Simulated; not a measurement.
## Run report: C$_{7}$H$_{7}$ (charge +1), geometry relaxation

- system: C$_{7}$H$_{7}$, charge +1, SMILES c1ccc[cH+]cc1
- method: RKS PBE0-D4/def2-TZVP

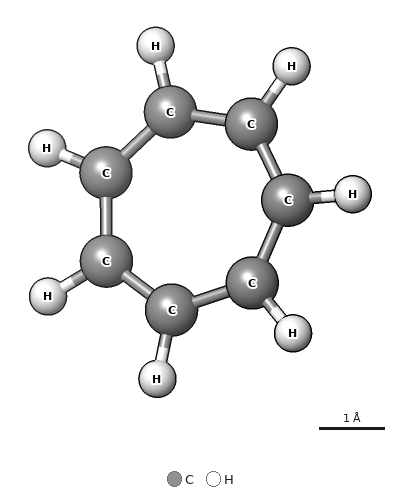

**Figure 1.** The structure as given in the input (ball-and-stick view, seen at a tilt). Bond lengths as drawn: C–C 1.41 Å and C–H 1.10 Å.

Input file
```yaml
crystal:
  periodic: [false, false, false]
  atoms:
    - { symbol: C, position_ang: [-1.28787278, -0.98346157, 0.04284212] }
    - { symbol: C, position_ang: [-1.57260809, 0.39283541, -0.01478064] }
    - { symbol: C, position_ang: [-0.67316372, 1.47329925, -0.06124729] }
    - { symbol: C, position_ang: [0.73314635, 1.44432336, -0.06167146] }
    - { symbol: C, position_ang: [1.58735018, 0.32773241, -0.01562769] }
    - { symbol: C, position_ang: [1.24622362, -1.03566138, 0.04222206] }
    - { symbol: C, position_ang: [-0.03336829, -1.61920451, 0.06824265] }
    - { symbol: H, position_ang: [-2.16414758, -1.65263361, 0.07207507] }
    - { symbol: H, position_ang: [-2.64262686, 0.66015293, -0.02485364] }
    - { symbol: H, position_ang: [-1.13116789, 2.47578352, -0.10316025] }
    - { symbol: H, position_ang: [1.23204942, 2.42709013, -0.10364657] }
    - { symbol: H, position_ang: [2.66746222, 0.55076286, -0.02618173] }
    - { symbol: H, position_ang: [2.09423249, -1.74032668, 0.07097353] }
    - { symbol: H, position_ang: [-0.05603906, -2.72094211, 0.11470384] }
total_charge: 1
basis:
  gaussian: { orbitals: def2-TZVP }
hamiltonian:
  xc: pbe0
  dispersion: d4
relax:
  f_tol: 0.004
  max_steps: 150
```

Hardware: 4 threads of Intel Xeon @ 2.50GHz (Skylake/Cascade Lake), 192 GiB of memory available, shared host.

Command:
```bash
dft run input.yaml --threads 4 --pin off --max-ram 10240MiB --backend cpu --events-out ev --progress --plain --runs-dir out
```

Log
```
The last accepted step is kept in [file] (removed where the run ends without a failure and the disk answers)
Engine: dft, x86_64-unknown-linux-gnu
Functional definition: PBE0
  parameter a = 0.25
  parameter kappa = 0.804
  parameter beta = 0.06672455060314922
  exchange = (1 - a)*pbe_x(kappa = kappa, mu = beta*pi^2/3) + a*exact_x
  correlation = pbe_c(beta = beta)
1568 factors; their error is unknown
mean field evaluation 1: about -7347.1814 eV, gradient 6.8e1 eV
mean field evaluation 2: about -7346.6898 eV, gradient 6.9e1 eV
mean field evaluation 4: about -7358.6538 eV, gradient 1.1e0 eV
mean field evaluation 8: about -7358.6300 eV, gradient 6.1e-2 eV
mean field evaluation 16: about -7358.6300 eV, gradient 2.7e-5 eV
mean field -7358.63003784 eV, -270.4246660321 hartree, gradient 2.7e-5 eV, S^2 0.000000; 0 other end points of the search recorded, 0 dependent functions left out
the calculation of the forces begins
reference -7358.63007034 eV, -270.4246672265 hartree; 24, 24 occupied and 235, 235 virtual orbitals, 1568 factors
relax step   1: F+E_penalty+E_count = -7358.90790012 eV  Δ(F+E_penalty+E_count) = +0.000e0 eV  max|allowed force component| = 5.911e-1 eV/Å  Δτ_max = 0.0000 Å  (29 SCF iters, accepted)
these checks for a lower state are left out or cut short: starts, cluster_reference, orbital_swaps, neighbouring_geometries, increment
1568 factors; their error is unknown
mean field -7358.71278592 eV, -270.4277069677 hartree, gradient 2.1e-5 eV, S^2 0.000000; 0 other end points of the search recorded, 0 dependent functions left out
the calculation of the forces begins
reference -7358.71281822 eV, -270.4277081550 hartree; 24, 24 occupied and 235, 235 virtual orbitals, 1568 factors
relax step   2: F+E_penalty+E_count = -7358.99286676 eV  Δ(F+E_penalty+E_count) = -8.497e-2 eV  max|allowed force component| = 1.581e-1 eV/Å  Δτ_max = 0.0283 Å  (31 SCF iters, accepted)
these checks for a lower state are left out or cut short: starts, cluster_reference, orbital_swaps, neighbouring_geometries, increment
1568 factors; their error is unknown
mean field -7358.71770401 eV, -270.4278877044 hartree, gradient 1.6e-5 eV, S^2 0.000000; 0 other end points of the search recorded, 0 dependent functions left out
the calculation of the forces begins
reference -7358.71773626 eV, -270.4278888894 hartree; 24, 24 occupied and 235, 235 virtual orbitals, 1568 factors
relax step   3: F+E_penalty+E_count = -7358.99850871 eV  Δ(F+E_penalty+E_count) = -5.642e-3 eV  max|allowed force component| = 5.760e-3 eV/Å  Δτ_max = 0.0096 Å  (32 SCF iters, accepted)
these checks for a lower state are left out or cut short: starts, cluster_reference, orbital_swaps, neighbouring_geometries, increment
1568 factors; their error is unknown
mean field evaluation 32: about -7358.7460 eV, gradient 7.1e-4 eV
mean field -7358.71772492 eV, -270.4278884728 hartree, gradient 1.6e-5 eV, S^2 0.000000; 0 other end points of the search recorded, 0 dependent functions left out
the calculation of the forces begins
reference -7358.71775717 eV, -270.4278896578 hartree; 24, 24 occupied and 235, 235 virtual orbitals, 1568 factors
relax step   4: F+E_penalty+E_count = -7358.99851118 eV  Δ(F+E_penalty+E_count) = -2.468e-6 eV  max|allowed force component| = 7.424e-3 eV/Å  Δτ_max = 0.0010 Å  (32 SCF iters, accepted)
these checks for a lower state are left out or cut short: starts, cluster_reference, orbital_swaps, neighbouring_geometries, increment
1568 factors; their error is unknown
mean field -7358.71772855 eV, -270.4278886062 hartree, gradient 1.6e-5 eV, S^2 0.000000; 0 other end points of the search recorded, 0 dependent functions left out
the calculation of the forces begins
reference -7358.71776080 eV, -270.4278897912 hartree; 24, 24 occupied and 235, 235 virtual orbitals, 1568 factors
relax step   5: F+E_penalty+E_count = -7358.99851457 eV  Δ(F+E_penalty+E_count) = -3.390e-6 eV  max|allowed force component| = 5.665e-5 eV/Å  Δτ_max = 0.0005 Å  (32 SCF iters, accepted)
1568 factors; their error is unknown
mean field evaluation 64: about -7358.7177 eV, gradient 3.9e-4 eV
```

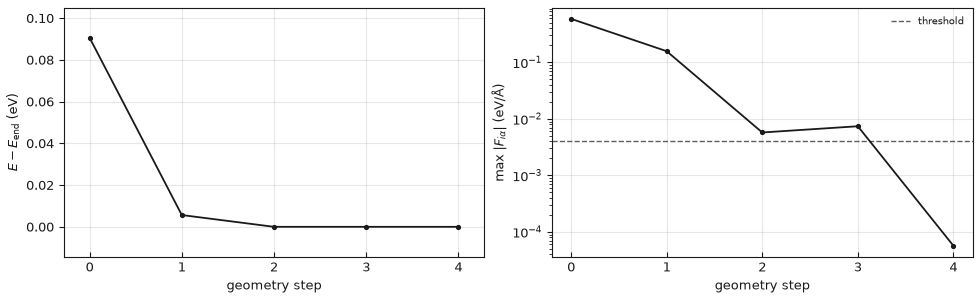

**Figure 2.** Progress of the relaxation, step by step (the first geometry is step 0 here and step 1 in the log).

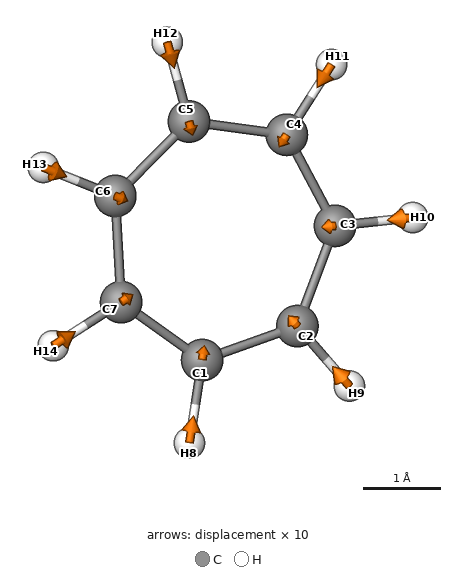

**Figure 3.** The starting structure with the displacements as orange arrows, magnified 10 times (ball-and-stick view, seen at a tilt). The two geometries are laid on each other by the best rigid fit. After 4 geometry steps the energy has fallen by 0.091 eV. The largest force component goes from 0.59 to under 0.0001 eV/Å. The largest moves after the best rigid fit, 0.038 Å, are those of 7 atoms (H8, H9, H10, H11 and others). By element the largest moves are H 0.038 Å, C 0.020 Å. Among the contacts that change: C1–C2 1.407 → 1.389 Å, C1–H8 1.103 → 1.086 Å. (Atoms are counted from 1 in the order of the input.)

```
mean field -7358.71772855 eV, -270.4278886062 hartree, gradient 1.6e-5 eV, S^2 0.000000; 1 other end points of the search recorded, 0 dependent functions left out
the calculation of the forces begins
reference -7358.71776080 eV, -270.4278897912 hartree; 24, 24 occupied and 235, 235 virtual orbitals, 1568 factors
Total energy: -7358.99854682 eV, -270.4382084871 hartree
Atom 0 at    -1.271736    -0.971140     0.042331 Å, force    -0.000006    -0.000010    -0.000057 eV/Å
Atom 1 at    -1.552910     0.387918    -0.014618 Å, force    -0.000005     0.000006     0.000016 eV/Å
Atom 2 at    -0.664734     1.454844    -0.060563 Å, force    -0.000005     0.000008     0.000037 eV/Å
Atom 3 at     0.723965     1.426228    -0.060920 Å, force     0.000007     0.000002     0.000015 eV/Å
Atom 4 at     1.567470     0.323631    -0.015407 Å, force     0.000005     0.000004    -0.000056 eV/Å
Atom 5 at     1.230619    -1.022688     0.041707 Å, force     0.000007    -0.000005     0.000040 eV/Å
Atom 6 at    -0.032945    -1.598921     0.067403 Å, force     0.000002    -0.000004     0.000039 eV/Å
Atom 7 at    -2.134297    -1.629829     0.071040 Å, force    -0.000021    -0.000012     0.000032 eV/Å
Atom 8 at    -2.606180     0.651032    -0.024521 Å, force    -0.000025     0.000001    -0.000009 eV/Å
Atom 9 at    -1.115571     2.441640    -0.101622 Å, force    -0.000008     0.000027    -0.000029 eV/Å
Atom 10 at     1.215044     2.393617    -0.102230 Å, force     0.000006     0.000023    -0.000009 eV/Å
Atom 11 at     2.630676     0.543157    -0.025860 Å, force     0.000026     0.000003     0.000030 eV/Å
Atom 12 at     2.065344    -1.716329     0.070013 Å, force     0.000020    -0.000016    -0.000025 eV/Å
Atom 13 at    -0.055277    -2.683409     0.113138 Å, force    -0.000003    -0.000026    -0.000024 eV/Å
Dipole moment:    -0.000003    -0.000002     0.000002 e Å
```

Trajectory as extended XYZ (Å, eV, eV/Å), 5 frames, from step=1 to step=5
```
14
Properties=species:S:1:pos:R:3:forces:R:3 step=1 energy=-7358.90790
C    -1.2879   -0.9835    0.0428    0.1274   0.0971  -0.0036
C    -1.5726    0.3928   -0.0148    0.1554  -0.0386   0.0016
C    -0.6732    1.4733   -0.0612    0.0666  -0.1457   0.0045
C     0.7331    1.4443   -0.0617   -0.0724  -0.1431   0.0063
C     1.5874    0.3277   -0.0156   -0.1571  -0.0323   0.0022
C     1.2462   -1.0357    0.0422   -0.1231   0.1026  -0.0043
C    -0.0334   -1.6192    0.0682    0.0035   0.1600  -0.0068
H    -2.1641   -1.6526    0.0721    0.4701   0.3591  -0.0159
H    -2.6426    0.6602   -0.0249    0.5740  -0.1435   0.0054
H    -1.1312    2.4758   -0.1032    0.2457  -0.5378   0.0231
H     1.2320    2.4271   -0.1036   -0.2677  -0.5272   0.0225
H     2.6675    0.5508   -0.0262   -0.5794  -0.1197   0.0054
H     2.0942   -1.7403    0.0710   -0.4550   0.3780  -0.0154
H    -0.0560   -2.7209    0.1147    0.0121   0.5911  -0.0249
14
Properties=species:S:1:pos:R:3:forces:R:3 step=2 energy=-7358.99287
C    -1.2756   -0.9741    0.0425    0.0221   0.0167  -0.0018
C    -1.5576    0.3891   -0.0147    0.0271  -0.0066   0.0000
C    -0.6667    1.4592   -0.0609    0.0114  -0.0252   0.0035
C     0.7262    1.4305   -0.0611   -0.0124  -0.0250   0.0008
C     1.5722    0.3246   -0.0154   -0.0274  -0.0055  -0.0008
C     1.2343   -1.0258    0.0419   -0.0214   0.0177  -0.0005
C    -0.0330   -1.6038    0.0676    0.0007   0.0279  -0.0010
H    -2.1417   -1.6355    0.0712    0.1257   0.0960  -0.0037
H    -2.6152    0.6533   -0.0246    0.1535  -0.0384   0.0015
H    -1.1194    2.4501   -0.1018    0.0657  -0.1439   0.0048
H     1.2193    2.4019   -0.1026   -0.0716  -0.1409   0.0061
H     2.6398    0.5450   -0.0260   -0.1549  -0.0320   0.0020
H     2.0725   -1.7223    0.0703   -0.1217   0.1011  -0.0041
H    -0.0555   -2.6927    0.1135    0.0032   0.1581  -0.0067
14
Properties=species:S:1:pos:R:3:forces:R:3 step=3 energy=-7358.99851
C    -1.2716   -0.9711    0.0422   -0.0008  -0.0006   0.0028
C    -1.5528    0.3879   -0.0145   -0.0010   0.0003   0.0005
C    -0.6647    1.4547   -0.0603   -0.0005   0.0007  -0.0058
C     0.7239    1.4261   -0.0608    0.0005   0.0009   0.0006
C     1.5673    0.3236   -0.0155    0.0010   0.0004   0.0027
C     1.2305   -1.0226    0.0416    0.0008  -0.0007  -0.0006
C    -0.0329   -1.5988    0.0673    0.0000  -0.0010  -0.0004
H    -2.1341   -1.6297    0.0712   -0.0032  -0.0025  -0.0012
H    -2.6059    0.6510   -0.0245   -0.0039   0.0010  -0.0001
H    -1.1155    2.4414   -0.1021   -0.0017   0.0038   0.0026
H     1.2149    2.3934   -0.1022    0.0018   0.0036  -0.0003
H     2.6304    0.5431   -0.0256    0.0040   0.0008  -0.0013
H     2.0652   -1.7162    0.0699    0.0031  -0.0026   0.0002
H    -0.0553   -2.6832    0.1131   -0.0001  -0.0040   0.0002
14
Properties=species:S:1:pos:R:3:forces:R:3 step=4 energy=-7358.99851
C    -1.2717   -0.9711    0.0425    0.0000  -0.0002  -0.0038
C    -1.5529    0.3879   -0.0147    0.0000   0.0000  -0.0007
C    -0.6647    1.4548   -0.0609    0.0000   0.0004   0.0074
C     0.7240    1.4262   -0.0610    0.0000   0.0000  -0.0008
C     1.5675    0.3236   -0.0152    0.0000  -0.0001  -0.0038
C     1.2306   -1.0227    0.0418    0.0000   0.0000   0.0010
C    -0.0329   -1.5989    0.0675    0.0000   0.0000   0.0008
H    -2.1343   -1.6298    0.0708   -0.0001   0.0000   0.0018
H    -2.6062    0.6510   -0.0246   -0.0001   0.0000   0.0001
H    -1.1156    2.4417   -0.1011    0.0000  -0.0001  -0.0035
H     1.2150    2.3936   -0.1023    0.0000   0.0001   0.0001
H     2.6307    0.5431   -0.0261    0.0001   0.0001   0.0018
H     2.0653   -1.7163    0.0701    0.0001  -0.0001  -0.0002
H    -0.0553   -2.6834    0.1132    0.0000  -0.0001  -0.0001
14
Properties=species:S:1:pos:R:3:forces:R:3 step=5 energy=-7358.99852
C    -1.2717   -0.9711    0.0423    0.0000   0.0000  -0.0001
C    -1.5529    0.3879   -0.0146    0.0000   0.0000   0.0000
C    -0.6647    1.4548   -0.0606    0.0000   0.0000   0.0000
C     0.7240    1.4262   -0.0609    0.0000   0.0000   0.0000
C     1.5675    0.3236   -0.0154    0.0000   0.0000  -0.0001
C     1.2306   -1.0227    0.0417    0.0000   0.0000   0.0000
C    -0.0329   -1.5989    0.0674    0.0000   0.0000   0.0000
H    -2.1343   -1.6298    0.0710    0.0000   0.0000   0.0000
H    -2.6062    0.6510   -0.0245    0.0000   0.0000   0.0000
H    -1.1156    2.4416   -0.1016    0.0000   0.0000   0.0000
H     1.2150    2.3936   -0.1022    0.0000   0.0000   0.0000
H     2.6307    0.5432   -0.0259    0.0000   0.0000   0.0000
H     2.0653   -1.7163    0.0700    0.0000   0.0000   0.0000
H    -0.0553   -2.6834    0.1131    0.0000   0.0000   0.0000
```

Key numbers

```csv
quantity,value
outcome,converged
total energy,−7358.9985 eV
mean-field energy,−7358.7178 eV
SCF solution under orbital rotations,stable
largest force (length of the vector) at the end,under 0.001 eV/Å
wall time,39 s (CPU time 2.4 min)
peak memory,0.87 GiB
```
